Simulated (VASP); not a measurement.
# O on Ag(111): which site?, part 3 of 7

Which site of Ag(111) does O prefer, and what does it do to the work function?

VASP 6.6.1, plane waves and PAW; the level of theory is named at each step.

So far. Step 2 (The bulk reference): Energy at zero smearing: -2.71404 eV. Step 3 (Relaxing the slab): The run ended after 7 ionic steps, 0.007 eV below its first step, once the forces on the free atoms met EDIFFG = -0.03.

## Step 4: Potential and states of the slab

Level of this step: PBE; plane waves and PAW (Ag) (VASP).

A static run writes the electrostatic potential without exchange and correlation (LVHAR), which is flat in the vacuum and gives the level to count from. The dipole correction cancels the field that unlike faces would set up across the vacuum.

File INCAR:

```
SYSTEM = Ag
PREC = Normal
ENCUT = 440
EDIFF = 1E-06
NELM = 120
ISMEAR = 1
SIGMA = 0.15
LREAL = .FALSE.
ALGO = Fast
GGA = PE
NBANDS = 81
LASPH = .TRUE.
LORBIT = 11
LWAVE = .FALSE.
LCHARG = .FALSE.
KPAR = 4
IDIPOL = 3
LDIPOL = .TRUE.
DIPOL = 0.5 0.5 0.499
LVHAR = .TRUE.
LVACPOTAV = .TRUE.
NEDOS = 1500
```

File POSCAR:

```
Ag
1.0
    5.8624623566      0.0000000000      0.0000000000
    2.9312311783      5.0770413295      0.0000000000
    0.0000000000      0.0000000000     19.7866804700
Ag
12
Selective dynamics
Direct
    0.1666666700      0.1666666700      0.3790428600  F F F
    0.6666666700      0.1666666700      0.3790428600  F F F
    0.1666666700      0.6666666700      0.3790428600  F F F
    0.6666666700      0.6666666700      0.3790428600  F F F
    0.8333333300      0.3333333300      0.4985386084  T T T
    0.3333333300      0.3333333300      0.4985386084  T T T
    0.8333333300      0.8333333300      0.4985386084  T T T
    0.3333333300      0.8333333300      0.4985386084  T T T
    0.0000000000      0.0000000000      0.6181420106  T T T
    0.5000000000      0.0000000000      0.6181420106  T T T
    0.0000000000      0.5000000000      0.6181420106  T T T
    0.5000000000      0.5000000000      0.6181420106  T T T
```

File KPOINTS:

```
Automatic mesh
0
Gamma
6 6 1
0 0 0
```

PAW data sets: Ag (PBE family, release 64).

On the command line:

```sh
$ mpirun -np 4 vasp_std
```

What it wrote:

```text
[... set-up lines as in an earlier step ...]
 entering main loop
       N       E                     dE             d eps       ncg     rms          rms(c)
DAV:   1     0.766565677596E+03    0.76657E+03   -0.54762E+04  1134   0.122E+03
DAV:   2    -0.103110459036E+01   -0.76760E+03   -0.72614E+03  1265   0.279E+02
DAV:   3    -0.316090020660E+02   -0.30578E+02   -0.29940E+02  1225   0.536E+01
DAV:   4    -0.320757421703E+02   -0.46674E+00   -0.46507E+00  1356   0.675E+00
DAV:   5    -0.320846685546E+02   -0.89264E-02   -0.89237E-02  1290   0.916E-01    0.142E+01
RMM:   6    -0.298172583469E+02    0.22674E+01   -0.81067E+00  1150   0.115E+01    0.937E+00
RMM:   7    -0.297625479133E+02    0.54710E-01   -0.60116E-01  1182   0.236E+00    0.530E+00
RMM:   8    -0.297442377145E+02    0.18310E-01   -0.58276E-02  1205   0.928E-01    0.465E-01
RMM:   9    -0.297422839521E+02    0.19538E-02   -0.11170E-02  1248   0.400E-01    0.104E-01
RMM:  10    -0.297421859393E+02    0.98013E-04   -0.15742E-03  1290   0.121E-01    0.977E-02
RMM:  11    -0.297419740575E+02    0.21188E-03   -0.30062E-04  1275   0.563E-02    0.723E-02
RMM:  12    -0.297417528667E+02    0.22119E-03   -0.61159E-04  1282   0.782E-02    0.409E-02
RMM:  13    -0.297417813920E+02   -0.28525E-04   -0.57041E-05  1246   0.282E-02    0.203E-02
RMM:  14    -0.297419476325E+02   -0.16624E-03   -0.13407E-04  1343   0.331E-02    0.149E-02
RMM:  15    -0.297419570692E+02   -0.94367E-05   -0.16533E-05  1233   0.109E-02    0.839E-03
RMM:  16    -0.297420341863E+02   -0.77117E-04   -0.14642E-05  1275   0.105E-02    0.513E-03
RMM:  17    -0.297420731654E+02   -0.38979E-04   -0.53667E-06   866   0.607E-03    0.305E-03
RMM:  18    -0.297421128879E+02   -0.39723E-04   -0.21465E-06   817   0.462E-03    0.288E-03
RMM:  19    -0.297421484977E+02   -0.35610E-04   -0.14468E-06   813   0.279E-03    0.668E-04
RMM:  20    -0.297421693126E+02   -0.20815E-04   -0.68413E-07   675   0.140E-03    0.541E-04
RMM:  21    -0.297421738261E+02   -0.45135E-05   -0.18951E-07   334   0.741E-04    0.248E-04
RMM:  22    -0.297421741864E+02   -0.36026E-06   -0.16608E-08   260   0.763E-04
 -----------------------------------------------------------------------------
|                                                                             |
|           W    W    AA    RRRRR   N    N  II  N    N   GGGG   !!!           |
|           W    W   A  A   R    R  NN   N  II  NN   N  G    G  !!!           |
|           W    W  A    A  R    R  N N  N  II  N N  N  G       !!!           |
|           W WW W  AAAAAA  RRRRR   N  N N  II  N  N N  G  GGG   !            |
|           WW  WW  A    A  R   R   N   NN  II  N   NN  G    G                |
|           W    W  A    A  R    R  N    N  II  N    N   GGGG   !!!           |
|                                                                             |
|     Did not find any points to average over, which means that no vacuum     |
|     field-free region was found. Please increase the size of  your cell     |
|     in the dimension of the dipole correction to obtain accurate            |
|     workfunction values.                                                    |
|                                                                             |
 -----------------------------------------------------------------------------

   1 F= -.29742174E+02 E0= -.29742191E+02  d E =0.493137E-04
```

The job ended after 1.8 min (4 MPI ranks of AMD EPYC 7R43, shared host; peak memory 1.5 GiB).

From OUTCAR (step 4):

```text
 Subroutine GETGRP returns: Found  6 space group operations
 (whereof  6 operations were pure point group operations)

The static configuration has the point symmetry C_3v.

 Found      7 irreducible k-points:

   NELECT =     132.0000    total number of electrons

 dipolmoment           0.000000      0.000000      0.000163 electrons x Angstroem

 E-fermi :   0.0016

 k-point     1 :       0.0000    0.0000    0.0000
  band No.  band energies     occupation
    ...
     59      -2.6654      2.00000
     60      -2.6416      2.00000
     61      -2.6416      2.00000
     62      -2.6416      2.00000
     63      -1.2549      2.00000
     64       0.4140     -0.00071
     65       0.4140     -0.00071
     66       0.4140     -0.00071
     67       0.5303     -0.00001
     68       1.2897     -0.00000
    ...

 k-point     2 :       0.1667    0.0000    0.0000
  band No.  band energies     occupation
    ...
     60      -2.7555      2.00000
     61      -2.7555      2.00000
     62      -2.7473      2.00000
     63      -1.0725      2.00000
     64      -1.0277      2.00000
     65       0.1179      0.03325
     66       0.1179      0.03324
     67       0.2313     -0.05249
     68       0.8800     -0.00000
     69       1.2468     -0.00000
    ...

  Total       -2.2676211     -2.2676211     -0.1337698      0.0000000      0.0000000      0.0000000
  in kB       -6.1690368     -6.1690368     -0.3639192      0.0000000      0.0000000      0.0000000
  external PRESSURE =      -4.2339976 kB  Pullay stress =       0.0000000 kB

 POSITION                                       TOTAL-FORCE (eV/Angst)
 -----------------------------------------------------------------------------------
      1.46562      0.84617      7.50000         0.000000     -0.000000     -0.000471
      4.39685      0.84617      7.50000        -0.000000      0.000000     -0.000471
      2.93123      3.38469      7.50000        -0.000000     -0.000000     -0.000471
      5.86246      3.38469      7.50000        -0.000000     -0.000000     -0.000471
      5.86246      1.69235      9.86442        -0.000000      0.000000      0.006691
      2.93123      1.69235      9.86442        -0.000000      0.000000      0.006691
      7.32808      4.23087      9.86442         0.000000      0.000000      0.006691
      4.39685      4.23087      9.86442         0.000000      0.000000      0.006691
      0.00000      0.00000     12.23098         0.000000     -0.000000     -0.006220
      2.93123      0.00000     12.23098         0.000000     -0.000000     -0.006220
      1.46562      2.53852     12.23098         0.000000     -0.000000     -0.006220
      4.39685      2.53852     12.23098         0.000000     -0.000000     -0.006220
 -----------------------------------------------------------------------------------
    total drift:                                0.000000      0.000000      0.011345

  FREE ENERGIE OF THE ION-ELECTRON SYSTEM (eV)
  ---------------------------------------------------
  free  energy   TOTEN  =       -29.7421741864 eV

  energy  without entropy=      -29.7422235001  energy(sigma->0) =      -29.74219062

 vacuum level on the upper side and lower side of the slab         4.490         4.489

 total charge
# of ion       s       p       d       tot
------------------------------------------
    1        0.419   0.206   9.178   9.803
    2        0.419   0.206   9.178   9.803
    3        0.419   0.206   9.178   9.803
    4        0.419   0.206   9.178   9.803
    5        0.403   0.265   9.176   9.844
    6        0.403   0.265   9.176   9.844
    7        0.403   0.265   9.176   9.844
    8        0.403   0.265   9.176   9.844
    9        0.419   0.206   9.178   9.803
   10        0.419   0.206   9.178   9.803
   11        0.419   0.206   9.178   9.803
   12        0.419   0.206   9.178   9.803
--------------------------------------------------
tot          4.965   2.710 110.124 117.800

[... 6 parts as in an earlier step ...]

[... 6 further parts left out ...]
```

Numbers from this step:

```yaml
electronic_cycles: 22
fermi_energy: 0.0016 eV
dipole_moment: 0, 0, 1.63e-4 e·Å
vacuum_levels: 4.49, 4.489 eV
work_functions_of_the_upper_and_lower_face: 4.488, 4.487 eV
```

Zero at the Fermi level. Table of planar average of the electrostatic potential by height:

```
height (Å)  planar average of the electrostatic potential (eV)
         0                                                4.49
         1                                                4.49
         2                                                4.49
         3                                                4.49
         4                                                4.48
         5                                                4.41
         6                                                3.57
         7                                               -10.1
         8                                               -10.1
         9                                               -1.55
        10                                               -16.9
        11                                                1.09
        12                                               -15.6
        13                                               -3.14
        14                                                4.03
        15                                                4.45
        16                                                4.49
        17                                                4.49
        18                                                4.49
        19                                                4.49
```

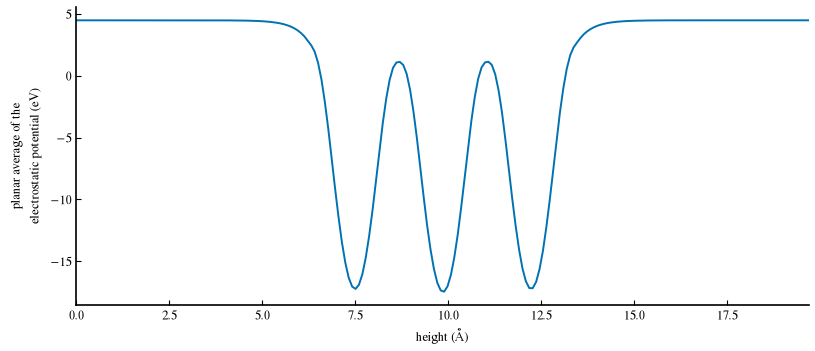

Planar average of the electrostatic potential, plotted against height.

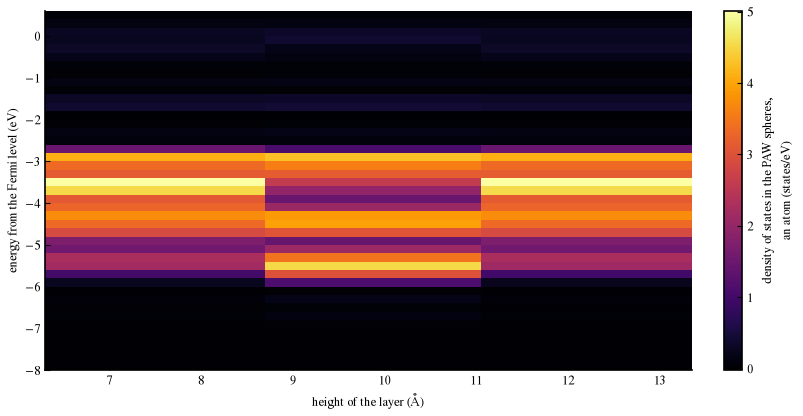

Density of states in the PAW spheres, an atom over height of the layer and energy from the Fermi level.

The map of layer states is cut here 0.5 eV above the Fermi level, so it leaves out the states above that.

The vacuum level lies 4.49 eV above the Fermi level at the upper face; both faces agree, as the slab has next to no dipole.

The program found no field-free point at its default tolerance, but its printed level agrees with the flat part of the planar average.

On this mesh the fine structure of the density of states is sampling noise, and high empty states may be cut by the number of bands.

(Continued in part 4 of 7.)

[Lines on the potential files, build, host, timing and source positions are cut from VASP's logs without a mark.]

[Logs are printed without paths, hosts, clocks, repeated set-up lines and the standing remarks that a program may print on its own settings, such as how far it seeks lower states.]

[Hosts, paths, dates, database ids (printed as entryN), source tags and the programs' standing remarks are cut or masked in the printed files.]

[Runs that stopped without an error message from VASP are left out.]

[In band tables of VASP the shares of atoms and orbitals are scaled to a sum of 1 inside the atoms' spheres.]
